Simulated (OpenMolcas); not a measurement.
## CSSe: excited-state calculation (part 1 of 4)

The run: excited-state calculation of CSSe, SMILES S=C=[Se]. Method and program: MC-PDFT (tOPBE)/ANO-RCC-VDZP, DKH2 (OpenMolcas 26.06).

The geometry comes from this level: PBE0-D4/def2-TZVP.

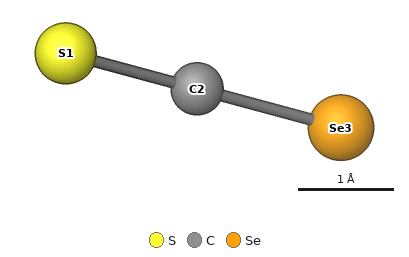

The structure (ball-and-stick view, seen at a tilt; atoms are numbered from 1 in the order of the input).

**Results in brief**

```json
{"quantity": "outcome", "value": "converged"}
{"quantity": "total energy", "value": "−2867.812801 hartree"}
{"quantity": "basis functions", "value": "59"}
{"quantity": "dipole moment", "value": "1.69 debye"}
{"quantity": "hardware", "value": "1 thread of Arm Neoverse V1, 24 GiB of memory available, shared host"}
{"quantity": "wall time", "value": "13 s"}
{"quantity": "peak memory", "value": "0.41 GiB"}
```

**Input file**
```
&GATEWAY
  Coord
  3
  angstrom
  S        1.140390      -0.992250       0.505660
  C        0.035180      -0.030610       0.015600
  Se      -1.175570       1.022860      -0.521270
  Basis=ANO-RCC-VDZP
  Group=NoSym

&SEWARD
  GridInput
  Grid=UltraFine
  End of Grid

&RASSCF
  FileOrb=$CurrDir/step2.RasOrb
  Spin=1
  Nactel=4 0 0
  Inactive=26
  Ras2=5
  CIRoot=5 5 1
  OrbListing=Few
  OrbAppear=Compact

&MCPDFT
  KSDFT=T:OPBE
```

Command:
```bash
export MOLCAS_MEM=1860
pymolcas step9.inp > step9.log
```

**The program's output**
```
--- Start Module: gateway ---

                                              &GATEWAY

                       available to each process: 1.9 GB of memory, 1 thread

++    Symmetry information:
      ---------------------

                    Character Table for C1

                             E
                    a        1  x, y, xy, Rz, z, xz, Ry, yz, Rx, I
--

++    Basis set information:
      ----------------------

      Basis set label: S.ANO-RCC...4S3P1D.

      Electronic valence basis set:
      ------------------
      Associated Effective Charge  16.000000 au
      Associated Actual Charge     16.000000 au
      Nuclear Model: Point charge

      Shell  nPrim  nBasis  Cartesian Spherical Contaminant
         s      17       4        X
         p      12       3        X
         d       5       1                 X

      Basis set label: C.ANO-RCC...3S2P1D.

      Electronic valence basis set:
      ------------------
      Associated Effective Charge   6.000000 au
      Associated Actual Charge      6.000000 au
      Nuclear Model: Point charge

      Shell  nPrim  nBasis  Cartesian Spherical Contaminant
         s      14       3        X
         p       9       2        X
         d       4       1                 X

      Basis set label: SE.ANO-RCC...5S4P2D.

      Electronic valence basis set:
      ------------------
      Associated Effective Charge  34.000000 au
      Associated Actual Charge     34.000000 au
      Nuclear Model: Point charge

      Shell  nPrim  nBasis  Cartesian Spherical Contaminant
         s      20       5        X
         p      17       4        X
         d      11       2                 X
--

++    Molecular structure info:
      -------------------------

                    ************************************************
                    **** Cartesian Coordinates / bohr, angstrom ****
                    ************************************************

     Center  Label                x              y              z                     x              y              z
        1      S1               2.155025      -1.875081       0.955559              1.140390      -0.992250       0.505660
        2      C2               0.066481      -0.057845       0.029480              0.035180      -0.030610       0.015600
        3      SE3             -2.221505       1.932925      -0.985058             -1.175570       1.022860      -0.521270

                    ***************************************
                    *    InterNuclear Distances / bohr    *
                    ***************************************

               1 S1            2 C2            3 SE3
    1 S1       0.000000
    2 C2       2.919244        0.000000
    3 SE3      6.117264        3.198020        0.000000

                    *******************************************
                    *    InterNuclear Distances / angstrom    *
                    *******************************************

               1 S1            2 C2            3 SE3
    1 S1       0.000000
    2 C2       1.544798        0.000000
    3 SE3      3.237117        1.692319        0.000000
--

            Nuclear Potential Energy            185.60334645 au

--- Stop Module: gateway /rc=_RC_ALL_IS_WELL_ ---

--- Start Module: seward ---

                                              &SEWARD

                       available to each process: 1.9 GB of memory, 1 thread

               SEWARD will generate:
                  Multipole Moment integrals up to order  2
                  Kinetic Energy integrals
                  Nuclear Attraction integrals (point charge)
                  One-Electron Hamiltonian integrals
                  Velocity integrals
                  Relativistic Douglas-Kroll-Hess integrals:
                    - Parametrization         : EXP
                    - DKH order of Hamiltonian: 2
                    - DKH order of Properties : 0
                         - multipole moment operators
                         - electric potential operators
                         - contact operators
                  Orbital angular momentum around ( -0.8704   0.7574  -0.3860 )
                  Velocity quadrupole around ( -0.8704   0.7574  -0.3860 )
                  Atomic mean-field integrals
                  Two-Electron Repulsion integrals

                   Integrals are discarded if absolute value <: 1.00E-14
                   Integral cutoff threshold is set to       <: 1.00E-16

            Nuclear Potential Energy            185.60334645 au

      Basis set specifications :
      Symmetry species         a
      Basis functions           59

--- Stop Module: seward /rc=_RC_ALL_IS_WELL_ ---
--- Module seward spent 4 seconds ---

--- Start Module: rasscf ---

                                              &RASSCF

                       available to each process: 1.9 GB of memory, 1 thread

      Header of the ONEINT file:
      --------------------------

      OrdInt status: non-squared

      Cartesian coordinates in angstrom:
      -----------------------------------------------------
      No.  Label        X            Y            Z
      -----------------------------------------------------
       1   S1         1.14039000  -0.99225000   0.50566000
       2   C2         0.03518000  -0.03061000   0.01560000
       3   SE3       -1.17557000   1.02286000  -0.52127000
      -----------------------------------------------------
      Nuclear repulsion energy =  185.60334645

++    Wave function specifications:
      -----------------------------

      Number of closed shell electrons          52
      Number of electrons in active shells       4
      Max number of holes in RAS1 space          0
      Max nr of electrons in RAS3 space          0
      Number of inactive orbitals               26
      Number of active orbitals                  5
      Number of secondary orbitals              28
      Spin quantum number                      0.0
      State symmetry                             1
--

++    Orbital specifications:
      -----------------------

      Symmetry species                           1
                                                 a
      Frozen orbitals                            0
      Inactive orbitals                         26
      Active orbitals                            5
      RAS1 orbitals                              0
      RAS2 orbitals                              5
      RAS3 orbitals                              0
      Secondary orbitals                        28
      Deleted orbitals                           0
      Number of basis functions                 59
--

++    CI expansion specifications:
      ----------------------------

      Number of CSFs                            50
      Number of spin combinations               55
      Number of determinants                   100
      Number of root(s) required                 5
      Root chosen for geometry opt.              5
      CI roots used                              1     2     3     4     5
      weights                                0.200 0.200 0.200 0.200 0.200
      highest root included in the CI            5
      max. size of the explicit Hamiltonian     50
--

++    Optimization specifications:
      ----------------------------

      RASSCF algorithm: Conventional
      Maximum number of macro iterations       200
      Maximum number of SX iterations          100
      Threshold for RASSCF energy            1.000E-08
      Threshold for max MO rotation          1.000E-01
      Threshold for max BLB element          1.000E-04
      Level shift parameter                  5.000E-01
      Make Quasi-Newton update
--

      The MO-coefficients are taken from the file:
      step2.RasOrb
      Title: RASSCF average (pseudo-natural) orbitals

      Total molecular charge    0.00

      ************************************************************************************************************************
      *                                            Wave function control section                                             *
      ************************************************************************************************************************

                                         RASSCF iterations: Energy and convergence statistics
                                         ----------------------------------------------------

          iter iter root      energy       change     param      element    value   shift minimum  type update hh:mm:ss
 Nr of preliminary CI iterations:   1
      Total energies have been shifted. Add                -2000.00 au
        1   1    3    0  -864.37401039    0.00E+00  -3.24E-05   25  30 1  6.16E-06   0.27   0.00    SX    NO    0:00:00
        2   1    3    0  -864.37401039   -2.93E-10  -2.42E-05   24  38 1 -2.64E-06   0.27   0.00    SX    NO    0:00:00
        3   1    3    0  -864.37401039   -1.09E-10  -1.81E-05   25  30 1  2.41E-06   0.27   0.00    SX    NO    0:00:00
        4   1    3    0  -864.37401039   -4.73E-11  -1.36E-05   24  32 1 -9.60E-07   0.27   0.00    SX    NO    0:00:00
      Convergence after  4 iterations
        5   1    3    0  -864.37401039   -3.18E-11  -1.36E-05   25  30 1  1.11E-06   0.27   0.00    SX    NO    0:00:00

      ************************************************************************************************************************
                                                      Wave function printout:
                       occupation of active orbitals, and spin coupling of open shells (u,d: Spin up or down)
      ************************************************************************************************************************

      Note: transformation to natural orbitals
      has been made, which may change the order of the CSFs.

      printout of CI-coefficients larger than  0.05 for root  1
      energy=   -2864.518408
      conf/sym  11111     Coeff  Weight
             1  22000  -0.90820 0.82483
             3  2u0d0   0.27248 0.07424
             5  u2d00  -0.26652 0.07103
            10  20020   0.08408 0.00707
            15  udud0  -0.07166 0.00514
            20  02200   0.08156 0.00665
            26  uudd0   0.06015 0.00362

      printout of CI-coefficients larger than  0.05 for root  2
      energy=   -2864.373240
      conf/sym  11111     Coeff  Weight
             2  2ud00   0.86507 0.74835
             6  u20d0   0.49408 0.24411

      printout of CI-coefficients larger than  0.05 for root  3
      energy=   -2864.369299
      conf/sym  11111     Coeff  Weight
             3  2u0d0   0.70043 0.49060
             5  u2d00   0.70784 0.50104
            20  02200  -0.05092 0.00259

      printout of CI-coefficients larger than  0.05 for root  4
      energy=   -2864.368989
      conf/sym  11111     Coeff  Weight
             2  2ud00   0.49245 0.24251
             6  u20d0  -0.86608 0.75010

      printout of CI-coefficients larger than  0.05 for root  5
      energy=   -2864.240115
      conf/sym  11111     Coeff  Weight
             1  22000  -0.34332 0.11787
             3  2u0d0  -0.58784 0.34556
             5  u2d00   0.58777 0.34547
             7  u200d   0.17362 0.03014
            20  02200  -0.06571 0.00432
            26  uudd0   0.32088 0.10296
            30  u0d20   0.14207 0.02019
            37  0u2d0  -0.13985 0.01956
            40  0udud   0.05523 0.00305

      Natural orbitals and occupation numbers for root  1
      sym 1:   1.938707   1.943831   0.060662   0.056060   0.000741

      Natural orbitals and occupation numbers for root  2
      sym 1:   1.748946   1.242267   0.756853   0.247899   0.004036

      Natural orbitals and occupation numbers for root  3
      sym 1:   1.491387   1.503691   0.505993   0.496220   0.002709

      Natural orbitals and occupation numbers for root  4
      sym 1:   1.242746   1.753264   0.246180   0.756202   0.001607

      Natural orbitals and occupation numbers for root  5
      sym 1:   1.466218   1.500927   0.506507   0.499024   0.027324

      ************************************************************************************************************************
      *                                                    Final results                                                     *
      ************************************************************************************************************************

++    Final optimization conditions:
      ------------------------------

      Average CI energy                           -2864.37401039
      RASSCF energy for state  5                  -2864.24011503
      Super-CI energy                                -0.00000000
      RASSCF energy change                           -0.00000000
      Max change in MO coefficients              -3.131E-05
      Max non-diagonal density matrix element    -1.356E-05
      Maximum BLB matrix element                  1.108E-06
      (orbital pair  25,  30 in symmetry   1)
      Norm of electronic gradient            8.113E-02
--

      Final state energy(ies):
      ------------------------

::    RASSCF root number  1 Total energy:  -2864.51840823
::    RASSCF root number  2 Total energy:  -2864.37324030
::    RASSCF root number  3 Total energy:  -2864.36929948
::    RASSCF root number  4 Total energy:  -2864.36898892
::    RASSCF root number  5 Total energy:  -2864.24011503

++    Molecular orbitals:
      -------------------

      Pseudonatural active orbitals and approximate occupation numbers

      MOLECULAR ORBITALS FOR SYMMETRY SPECIES 1: a

      INDEX  ENERGY  OCCUPATION COEFFICIENTS ...
          1 -468.0385    2.0000
                33 SE3    1s     ( 1.0000)
          2  -92.2867    2.0000
                 1 S1     1s     ( 1.0000)
          3  -62.3542    2.0000
                34 SE3    2s     ( 1.0000)
          4  -54.6751    2.0000
                38 SE3    2px    ( 0.7154)  42 SE3    2py    (-0.6225)  46 SE3    2pz    ( 0.3173)
          5  -54.6747    2.0000
                38 SE3    2px    (-0.2374)  42 SE3    2py    ( 0.2105)  46 SE3    2pz    ( 0.9483)
          6  -54.6747    2.0000
                38 SE3    2px    ( 0.6571)  42 SE3    2py    ( 0.7538)
          7  -11.3313    2.0000
                19 C2     1s     ( 1.0000)
          8   -9.2385    2.0000
                35 SE3    3s     ( 1.0002)
          9   -9.0484    2.0000
                 2 S1     2s     ( 1.0001)
         10   -6.7524    2.0000
                39 SE3    3px    ( 0.7154)  43 SE3    3py    (-0.6224)  47 SE3    3pz    ( 0.3172)
         11   -6.7467    2.0000
                39 SE3    3px    (-0.2374)  43 SE3    3py    ( 0.2105)  47 SE3    3pz    ( 0.9483)
         12   -6.7466    2.0000
                39 SE3    3px    ( 0.6571)  43 SE3    3py    ( 0.7538)
         13   -6.6807    2.0000
                 5 S1     2px    ( 0.7155)   8 S1     2py    (-0.6225)  11 S1     2pz    ( 0.3172)
         14   -6.6774    2.0000
                 5 S1     2px    (-0.2374)   8 S1     2py    ( 0.2105)  11 S1     2pz    ( 0.9483)
         15   -6.6774    2.0000
                 5 S1     2px    ( 0.6571)   8 S1     2py    ( 0.7538)
         16   -2.6273    2.0000
                50 SE3    3d2-   ( 0.7644)  52 SE3    3d1-   ( 0.3440)  54 SE3    3d0    ( 0.3575)  56 SE3    3d1+   (-0.3952)
                58 SE3    3d2+   (-0.1067)
         17   -2.6230    2.0000
                50 SE3    3d2-   ( 0.2983)  52 SE3    3d1-   (-0.5235)  54 SE3    3d0    ( 0.5210)  56 SE3    3d1+   ( 0.6031)

         18   -2.6228    2.0000
                50 SE3    3d2-   ( 0.1302)  52 SE3    3d1-   ( 0.2408)  56 SE3    3d1+   ( 0.2064)  58 SE3    3d2+   ( 0.9392)

         19   -2.6171    2.0000
                52 SE3    3d1-   ( 0.7143)  56 SE3    3d1+   ( 0.6238)  58 SE3    3d2+   (-0.3147)
         20   -2.6171    2.0000
                50 SE3    3d2-   ( 0.5539)  52 SE3    3d1-   (-0.1978)  54 SE3    3d0    (-0.7749)  56 SE3    3d1+   ( 0.2188)

         21   -1.1119    2.0000
                 3 S1     3s     ( 0.5073)   6 S1     3px    (-0.1034)  20 C2     2s     ( 0.4599)  36 SE3    4s     ( 0.3270)

         22   -0.9924    2.0000
                 3 S1     3s     (-0.5551)  22 C2     2px    (-0.1709)  24 C2     2py    ( 0.1487)  36 SE3    4s     ( 0.6987)

         23   -0.6755    2.0000
                 3 S1     3s     ( 0.5648)   6 S1     3px    ( 0.2501)   9 S1     3py    (-0.2176)  12 S1     3pz    ( 0.1109)
                20 C2     2s     (-0.4777)  36 SE3    4s     ( 0.5520)  40 SE3    4px    (-0.2119)  44 SE3    4py    ( 0.1844)
```
